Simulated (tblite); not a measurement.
# SnH2SClF (SMILES [F][SnH]([SH])[Cl]): levels of theory compared

Aim: a comparison of 3 runs (GFN1-xTB, GFN2-xTB, IPEA1-xTB) of SnH2SClF. 

The calculation is run with tblite 0.8.0.

35 further runs of the same task are left out: 35 set aside as unsound or not needed.

### Step 1. The molecule

SnH2SClF has 6 atoms, charge 0, and is taken as a singlet. As SMILES, `[F][SnH]([SH])[Cl]`. One bond was lengthened or shortened from a relaxed shape.

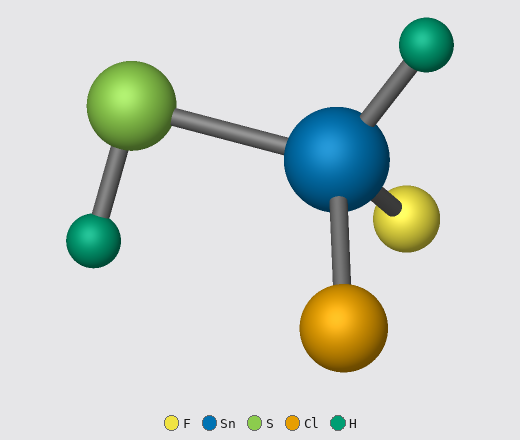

Viewed from a chosen angle; fluorine yellow, tin blue, sulfur green, chlorine amber, hydrogen teal.

### Step 2. Energy and forces at GFN1-xTB (run 1)

The input, job.py:

```python
import json
import numpy as np
from ase import Atoms
from ase.units import Bohr
from tblite.ase import TBLite
from ase.units import Hartree
from ase.units import Debye

atoms = Atoms(["F", "Sn", "S", "Cl", "H", "H"], positions=Bohr * np.array([
    [-3.241614, 0.829522, -1.789684],
    [0.275356, 0.158858, -1.320276],
    [1.692650, 2.499284, 2.216535],
    [0.337339, -4.100207, -0.395066],
    [1.757657, 0.825364, -4.075686],
    [0.219208, 0.784614, 4.068769],
]))
start = atoms.get_positions()

atoms.calc = TBLite(method="GFN1-xTB", charge=0, accuracy=0.1)
print(f"E: {atoms.get_potential_energy() / Hartree:.6f} Eh")
print(f"Dipole: {np.linalg.norm(atoms.get_dipole_moment()) / Debye:.4f} D")
for a, q in zip(atoms, atoms.get_charges()):
    print(f"{a.symbol}{a.index + 1} {q:+.4f}")
print("Forces (eV/angstrom):")
for a, F in zip(atoms, atoms.get_forces()):
    print(f"{a.symbol:<2} {F[0]:11.6f} {F[1]:11.6f} {F[2]:11.6f}")
json.dump(dict(energy=atoms.get_potential_energy(), forces=atoms.get_forces().tolist(), dipole=atoms.get_dipole_moment().tolist(), charges=atoms.get_charges().tolist(),
               symbols=atoms.get_chemical_symbols(), start=start.tolist(), final=atoms.positions.tolist()), open("results.json", "w"))
```

Run with:

```console
python job.py
```

Log:

```text
------------------------------------------------------------
  cycle        total energy    energy error   density error
------------------------------------------------------------
      1     -16.62082936073  -1.6635665E+01   3.5074680E-01
      2     -16.69654269799  -7.5713337E-02   1.3909043E-01
      3     -16.69877467904  -2.2319810E-03   8.9836153E-02
      4     -16.70304243695  -4.2677579E-03   3.0923026E-02
      5     -16.70333771761  -2.9528066E-04   4.5112805E-03
      6     -16.70335568088  -1.7963268E-05   5.3053735E-04
      7     -16.70335588191  -2.0102656E-07   2.0477871E-05
      8     -16.70335588200  -9.5813135E-11   1.5553599E-05
      9     -16.70335588217  -1.6443380E-10   2.5046106E-06
     10     -16.70335588218  -1.1137757E-11   6.9736667E-07
------------------------------------------------------------

 total:                                   0.004 sec
E: -16.703356 Eh
Dipole: 3.5184 D
F1 -0.3255
Sn2 +0.3487
S3 -0.1082
Cl4 -0.1284
H5 +0.0853
H6 +0.1281
Forces (eV/angstrom):
F     0.022938    0.015916   -0.105895
Sn    0.348195    0.098863    0.227565
S    -1.858220   -2.119992    2.032054
Cl   -0.038675   -0.034634   -0.073684
H    -0.223565   -0.029881    0.038884
H     1.749327    2.069728   -2.118925
```

Wall time 0.24 s (1 thread of Intel Xeon at 2.70GHz, shared host).

### Step 3. Energy and gradient at GFN2-xTB (run 2)

The input, script.py:

```python
# GFN2-xTB energy and gradient with ASE
import json
import numpy as np
from ase import Atoms
from ase.units import Bohr
from tblite.ase import TBLite
from ase.units import kcal, mol as mol_
from ase.units import Debye

system = Atoms(["F", "Sn", "S", "Cl", "H", "H"], positions=Bohr * np.array([
    [-3.241614, 0.829522, -1.789684],
    [0.275356, 0.158858, -1.320276],
    [1.692650, 2.499284, 2.216535],
    [0.337339, -4.100207, -0.395066],
    [1.757657, 0.825364, -4.075686],
    [0.219208, 0.784614, 4.068769],
]))
start = system.get_positions()

system.calc = TBLite(method="GFN2-xTB", charge=0, multiplicity=1, accuracy=0.1)
print(f"Energy: {system.get_potential_energy() / (kcal / mol_):.6f} kcal/mol")
print(f"Dipole: {np.linalg.norm(system.get_dipole_moment()) / Debye:.4f} D")
print("Charges:", np.round(system.get_charges(), 4))
print("Forces (eV/angstrom):")
for a, F in zip(system, system.get_forces()):
    print(f"{a.symbol:<2} {F[0]:11.6f} {F[1]:11.6f} {F[2]:11.6f}")
json.dump(dict(energy=system.get_potential_energy(), forces=system.get_forces().tolist(), dipole=system.get_dipole_moment().tolist(), charges=system.get_charges().tolist(),
               symbols=system.get_chemical_symbols(), start=start.tolist(), final=system.positions.tolist()), open("results.json", "w"))
```

Run with:

```console
python script.py
```

Log:

```text
------------------------------------------------------------
  cycle        total energy    energy error   density error
------------------------------------------------------------
      1     -15.51881743124  -1.5530805E+01   3.3321986E-01
      2     -15.31657024485   2.0224719E-01   3.7678894E-01
      3     -15.69854830075  -3.8197806E-01   1.3908033E-01
      4     -15.70422477534  -5.6764746E-03   1.0207705E-01
      5     -15.71470931504  -1.0484540E-02   1.6689732E-02
      6     -15.71446609114   2.4322390E-04   3.2822665E-02
      7     -15.71585843229  -1.3923411E-03   2.1772302E-02
      8     -15.71631666591  -4.5823363E-04   2.5541856E-03
      9     -15.71632970126  -1.3035341E-05   1.0572186E-03
     10     -15.71632981737  -1.1611946E-07   6.6790250E-04
     11     -15.71633112658  -1.3092073E-06   3.4756262E-04
     12     -15.71633121301  -8.6430839E-08   2.2726746E-04
     13     -15.71633128981  -7.6796047E-08   7.1703776E-05
     14     -15.71633129745  -7.6366682E-09   4.5541891E-05
     15     -15.71633129743   1.2068568E-11   2.4012671E-05
     16     -15.71633129924  -1.8039081E-09   5.6276866E-06
     17     -15.71633129925  -1.5878854E-11   2.0076402E-06
     18     -15.71633129925  -5.8086869E-13   5.7563566E-07
------------------------------------------------------------

 total:                                   0.010 sec
Energy: -9862.146785 kcal/mol
Dipole: 2.2039 D
Charges: [-0.3005  0.4223 -0.1721 -0.1596  0.0497  0.1601]
Forces (eV/angstrom):
F    -0.613738    0.146720   -0.122539
Sn    0.671211   -0.534236    0.207470
S    -1.160540   -1.228110    1.720167
Cl   -0.052655    0.141418   -0.014144
H    -0.018655    0.097206   -0.294902
H     1.174378    1.377002   -1.496053
```

Wall time 0.22 s (1 thread of Intel Xeon at 2.70GHz, shared host).

### Step 4. Energy and forces at IPEA1-xTB (run 3)

The input, run.py:

```python
# IPEA1-xTB energy and gradient
import json
import numpy as np
from tblite.interface import Calculator
from tblite.interface import symbols_to_numbers

geometry = """
F     -1.715388     0.438964    -0.947060
Sn     0.145712     0.084064    -0.698660
S      0.895712     1.322564     1.172940
Cl     0.178512    -2.169736    -0.209060
H      0.930112     0.436764    -2.156760
H      0.116000     0.415200     2.153100
"""
lines = [l.split() for l in geometry.strip().splitlines()]
symbols = [l[0] for l in lines]
numbers = np.array(symbols_to_numbers(symbols))
positions = np.array([l[1:4] for l in lines], float) / 0.5291772

calc = Calculator("IPEA1-xTB", numbers, positions, charge=0, uhf=0)
calc.set("accuracy", 0.1)
calc.add("spin-polarization", 1.0)
result = calc.singlepoint()

print(f"Energy: {result.get('energy') * 27.211386:.8f} eV")
eps = np.atleast_2d(result.get("orbital-energies")) * 27.211386
occ = np.atleast_2d(result.get("orbital-occupations"))
filled = occ.sum(axis=0) if eps.shape[0] == 1 else occ[0]
homo = np.nonzero(filled > 0.5)[0].max()
print("  MO   occupation   energy/eV")
for i in range(max(0, homo - 4), min(eps.shape[1], homo + 5)):
    print(f"{i + 1:4d} {filled[i]:10.4f} {eps[0, i]:12.4f}")
mu = result.get("dipole") * 2.541746
print(f"|mu|: {np.linalg.norm(mu):.4f} D, components " + " ".join(f"{c:.4f}" for c in mu))
q = result.get("charges")
g = result.get("gradient")
print("atom     charge      dE/dx        dE/dy        dE/dz   (Eh/bohr)")
for i, s in enumerate(symbols):
    print(f"{s:<2}{i + 1:<3} {q[i]:9.4f} {g[i, 0]:12.7f} {g[i, 1]:12.7f} {g[i, 2]:12.7f}")
print(f"gradient norm {np.linalg.norm(g):.6f} Eh/bohr")
out = {k: np.asarray(result.get(k)).tolist() for k in ("energy", "gradient", "charges", "dipole", "orbital-energies", "orbital-occupations")}
out.update(symbols=symbols, positions=(positions * 0.529177210903).tolist())
json.dump(out, open("results.json", "w"))
```

Run with:

```console
python run.py
```

Log:

```text
------------------------------------------------------------
  cycle        total energy    energy error   density error
------------------------------------------------------------
      1     -17.07253890448  -1.7096107E+01   2.4559488E-01
      2     -17.14707050154  -7.4531597E-02   1.2135972E-01
      3     -17.15108180173  -4.0113002E-03   6.9130039E-02
      4     -17.15597888721  -4.8970855E-03   1.1955646E-02
      5     -17.15631289163  -3.3400441E-04   1.6529733E-03
      6     -17.15632392732  -1.1035697E-05   3.1891746E-04
      7     -17.15632431849  -3.9116904E-07   9.6751775E-05
      8     -17.15632433585  -1.7362701E-08   2.8056755E-05
      9     -17.15632433674  -8.8805052E-10   2.2956219E-06
     10     -17.15632433677  -2.3540281E-11   4.9767722E-07
------------------------------------------------------------

 total:                                   0.010 sec
Energy: -466.84736387 eV
  MO   occupation   energy/eV
   9     1.0000     -13.7522
  10     1.0000     -13.6201
  11     1.0000     -13.4564
  12     1.0000     -12.9954
  13     1.0000     -12.3203
  14     0.0000      -7.4963
  15     0.0000      -6.1933
  16     0.0000      -4.1737
  17     0.0000      -4.0950
|mu|: 3.6334 D, components 3.2520 1.5874 -0.3257
atom     charge      dE/dx        dE/dy        dE/dz   (Eh/bohr)
F 1     -0.2876    0.0247122   -0.0030381    0.0015737
Sn2      0.2248   -0.0521240   -0.0038097    0.0226769
S 3     -0.0767    0.0454788    0.0495199   -0.0520824
Cl4     -0.0951    0.0033688   -0.0035912    0.0005650
H 5      0.0912    0.0191375    0.0085741   -0.0248106
H 6      0.1434   -0.0405734   -0.0476551    0.0520773
gradient norm 0.137151 Eh/bohr
```

Run time: 0.16 s. Hardware: 1 thread of Intel Xeon at 2.70GHz, shared host.

### Step 5. The series

```csv
run,level,spin polarization,energy (Eh),dipole moment (D),largest force (eV/Å),wall time
1,GFN1-xTB,–,-16.703356,3.52,3.475,0.24 s
2,GFN2-xTB,–,-15.716331,2.20,2.411,0.22 s
3,IPEA1-xTB,1,-17.156324,3.63,4.373,0.16 s
```

### Step 6. Summary of results

| quantity | value |
| --- | --- |
| run 3: total energy | -17.15632 Eh |
| run 3: dipole moment | 3.63 D |
| run 3: HOMO energy | -12.32 eV |
| run 3: LUMO energy | -7.50 eV |
| run 3: HOMO–LUMO gap | 4.82 eV |
| run 3: largest force on an atom | 4.373 eV/Å |

In words: The dipole moment (its size) runs from 2.20 D (GFN2-xTB) to 3.63 D (IPEA1-xTB). Force-field and semi-empirical energies have zeros of their own, so their totals don't compare. All runs together took 0.62 s, the longest 0.24 s.
